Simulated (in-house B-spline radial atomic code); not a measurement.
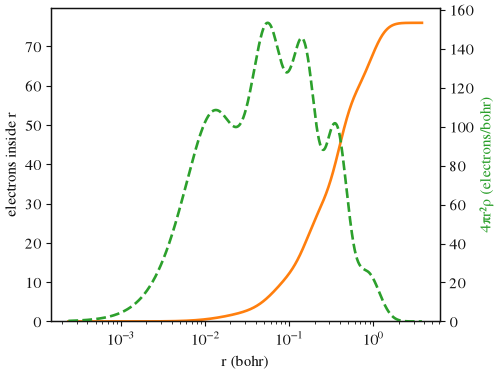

The Po⁸⁺ ion; electrons: [Xe] 4f14 5d8 (high spin). The calculation used an in-house B-spline radial code at this level: non-relativistic revTPSS, spin-polarised, spherical fractional occupations, point nucleus, basis-set limit.

The plot shows the number of electrons inside radius r (solid) and the radial density 4πr²ρ (dashed).

**Describe it and give its main numbers.**

The count levels off at 76 electrons. Half of them lie within 0.331 bohr, 90 % within 1.00 bohr and 99 % within 1.64 bohr. The radial density has minima at 0.023, 0.094 and 0.25 bohr, where the count stands at 1.9, 11.4 and 30.8; these part the shells that the density resolves.

Cost: the calculation behind this took 0.35 s of wall time on one thread (processor not recorded).
